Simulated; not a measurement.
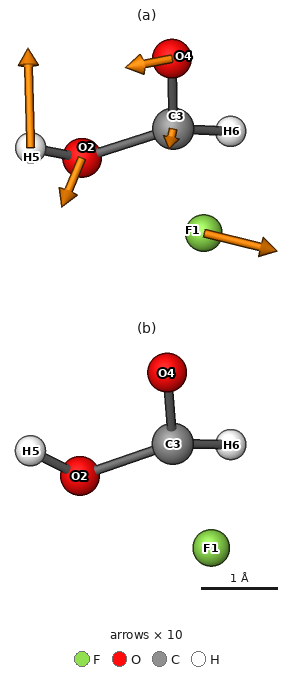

The structure of CH2FO2 (charge −1) (coarse preliminary run) before (top) and after (bottom) a relaxation, at one scale. The orange arrows give the displacements, magnified 10 times.

Style: ball-and-stick. Shown face on.

Method: RKS PBE-D4/def2-SVPD. Set-up: force threshold 0.03 eV/Å; at most 250 steps.

Question: Summarise the run.

Answer: The optimiser took 8 steps. The largest move after the best rigid fit is that of H5, 0.14 Å. By element the largest moves are H 0.14 Å, F 0.10 Å, O 0.07 Å, C 0.03 Å. Near-neighbour distances that change, for instance: O2–C3 1.413 → 1.440 Å, C3–O4 1.231 → 1.255 Å, O2–H5 0.967 → 0.978 Å, C3–H6 1.119 → 1.125 Å. Among the angles between lasting bonds that change: C3–O2–H5 105.0° → 101.1°.

The run behind this (6 atoms in its input) took 9 s on 2 threads (processor not recorded). The program was a development build.
